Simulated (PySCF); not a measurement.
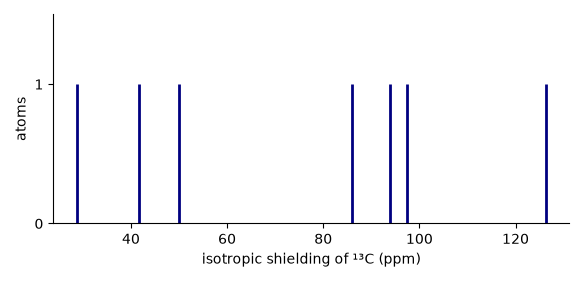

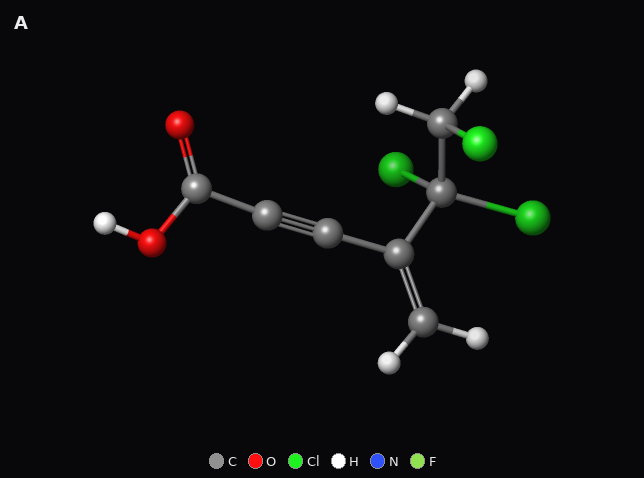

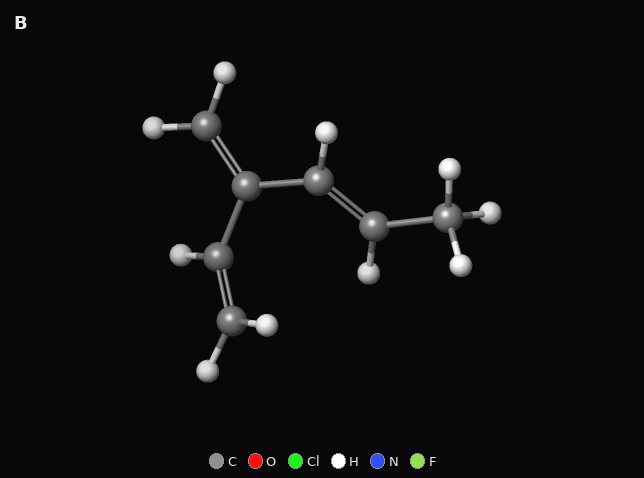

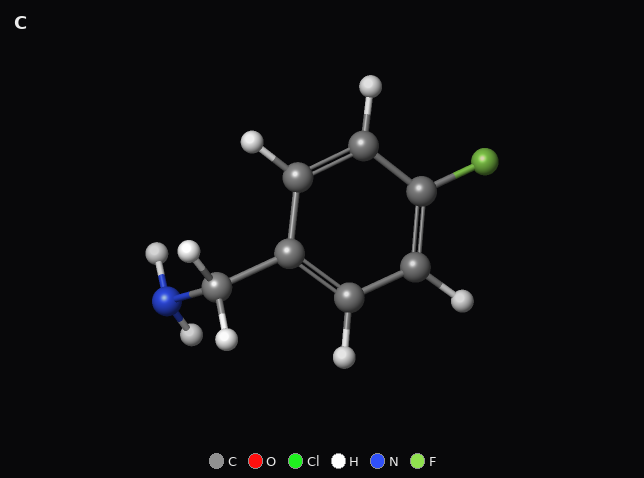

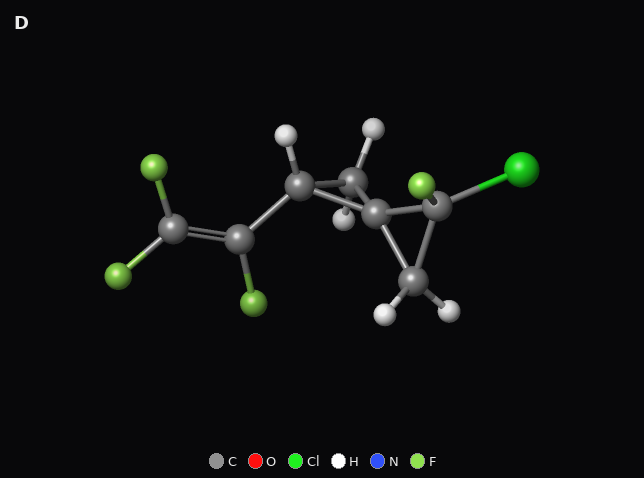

The sticks are computed shieldings of one of the molecules, for one fixed geometry (GFN2-xTB) with near-equal lines merged to their mean. Low shielding means a high chemical shift. Method: GIAO PBE0/pcSseg-1 NMR shielding, non-relativistic, gas phase (PySCF 2.14.0).

> Match the spectrum to a structure.

A, `C=C(C#CC(=O)O)C(Cl)(Cl)CCl`. Its 7 C atoms give lines at 28.7, 41.7, 50.0, 85.9, 93.9, 97.3, 126.3 ppm.

Timing: 4 timed runs behind this (PBE0/pcSseg-1 NMR shielding; inputs of 17 atoms) took 21 to 62 s of wall time each, on one thread (processor not recorded).
